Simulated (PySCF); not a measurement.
SnBr (doublet)

```xyz
2

Sn    0.0000    0.0000   -1.0098
Br    0.0000    0.0000    1.5342
```

Core potentials replace the inner electrons of Sn.

All numbers below come from PBE0/cc-pVDZ(-PP), non-relativistic Hamiltonian with scalar-relativistic core potentials where named, at a bond length of 2.544 Å in PySCF 2.14.0.

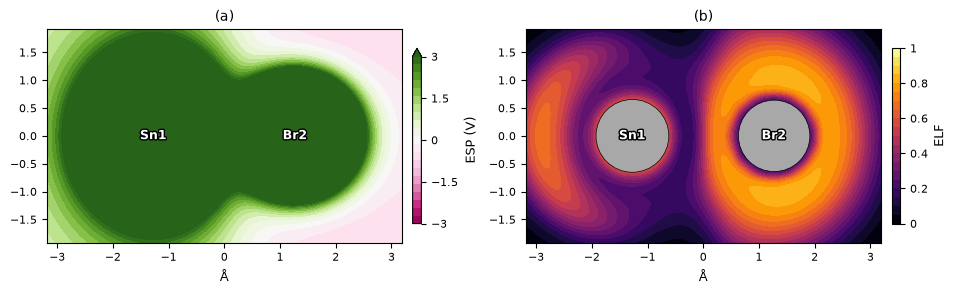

Figure 1. (a) electrostatic potential; (b) ELF on a plane that holds the molecular axis. Grey discs cover the atomic cores in the ELF map.

What does the map show?

Answer. The plane passes through Sn and Br nuclei. Sn–Br (2.54 Å): the ELF peaks at about 0.75 in the valence shell of Br, 1.0 Å from its nucleus, and drops to about 0.15 between the two atoms. The ELF also peaks beside Br2, away from the bonds: non-bonding electrons, paired or unpaired. In this plane, outside the dense part of the molecule, the potential is most negative (−0.6 V) near Br2.

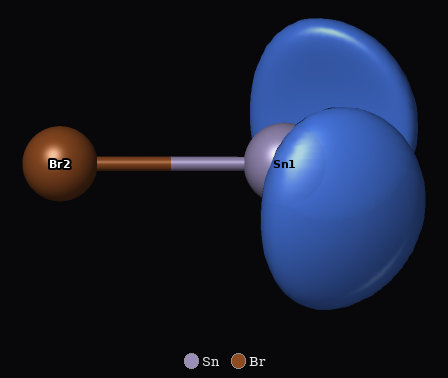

Figure 2. Isosurface of the electron localisation function at 0.9 (blue), seen from one side. Core shells and regions of very low density are left out.

Where are the electrons localised?

Answer. The ELF exceeds this value in two lobes on Sn, pointing away from the bonds (non-bonding electrons).

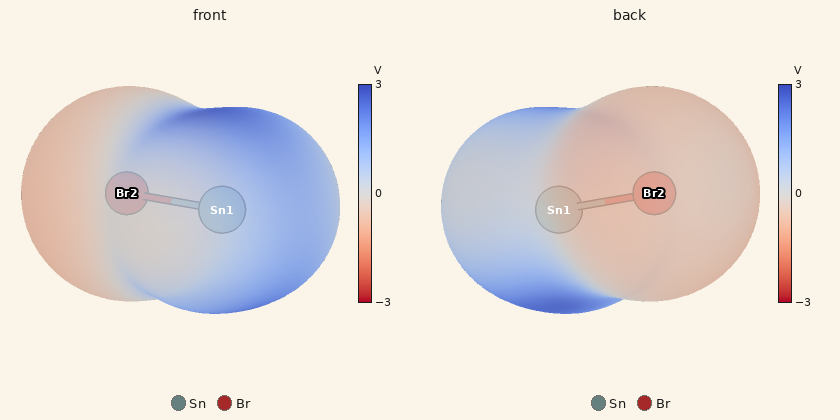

Figure 3. The molecular electrostatic potential painted on the density surface at 0.002 e/bohr³, seen from the front and from behind; red is negative and blue positive.

Which sites attract a positive test charge, and which a negative one?

Answer. A positive charge is drawn to the negative regions and a negative charge to the positive ones. The most negative region (about −0.8 V, or −18 kcal/mol for a unit charge) lies over Br2, the most positive (about +2.6 V, or +60 kcal/mol for a unit charge) over Sn1.
